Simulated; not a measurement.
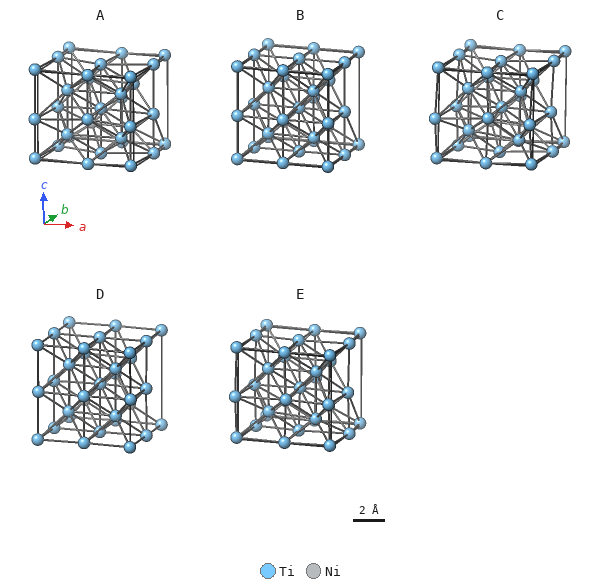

5 geometries from one relaxation of a crystal of Ti7Ni (a generated structure, set up in P1) (coarse preliminary run), in shuffled order. A ball-and-stick model of the cell of the calculation, seen slightly off an axis.

Case: elements placed on the bcc lattice with unlike neighbours.

These are results of an electronic-structure code, DFT PBEsol, scalar-relativistic, plane waves, PAW, not measurements. (plane-wave cutoff 420 eV; k-point mesh 2 × 2 × 2; occupations gaussian; smearing width 0.1 eV; mesh shifted by (0.5, 0.5, 0.5); collinear spin; cell and atoms relaxed; force threshold 0.04 eV/Å; at most 50 steps)

Q: Put them in the order of the run, from the start to the converged end.

A: D, B, E, C, A. They are steps 0, 2, 6, 12, 22, at +94.8 meV per atom, +36.7 meV per atom, +21.7 meV per atom, +5.9 meV per atom relative to the last. The energy falls by 94.8 meV per atom in 17 accepted moves (22 points after the start). Largest force component: 0.76 eV/Å at the start, 0.025 eV/Å at the end. The pressure goes from −6.58 to 0.02 GPa. The line search rejected the trial steps at points 7, 11, 16, 19 of the run, counted from 0. At 1 point the geometry stayed and the basis and grid were re-selected for the new cell (energy shift of 0.1 meV per atom at most each time). The largest move relative to the cell is that of a Ti atom, 0.38 Å along [−1 −3 −2]. Largest moves by element: Ti 0.38 Å, Ni 0.30 Å. The drawn cell changes as follows: a 6.426 → 6.593 Å (+2.6 %), b 6.426 → 6.302 Å (−1.9 %), c 6.426 → 6.039 Å (−6.0 %), β 90.0° → 90.3°, γ 90.0° → 86.1°; the volume changes by −5.7 %. Near-neighbour distances that change, for instance: Ti–Ti 4.578 → 3.753 Å, Ti–Ti 4.545 → 3.773 Å, Ti–Ti 3.270 → 2.660 Å, Ti–Ti 3.239 → 2.662 Å. New near contacts form, among them: Ti–Ti (3.24 → 2.66 Å), Ti–Ti (3.27 → 2.66 Å). The space group (tolerance 0.01 Å) goes from P1 (No. 1) to P-1 (No. 2). The program noted that the starting moments weren't kept.

Limits of the set-up: the k-point mesh may be coarse for a cell with partly filled bands.

Cost: the PBEsol cell relaxation behind this (16 atoms in its input) took 7.5 min of wall time on 4 threads of Intel Xeon Platinum 8375C (Ice Lake), with a peak memory of 1.1 GiB. Launch command: `dft run input.yaml --threads 4 --pin off --max-ram 9216MiB --backend cpu --events-out ev --progress --plain --runs-dir out`. The host was shared with other jobs. The program was a development build.
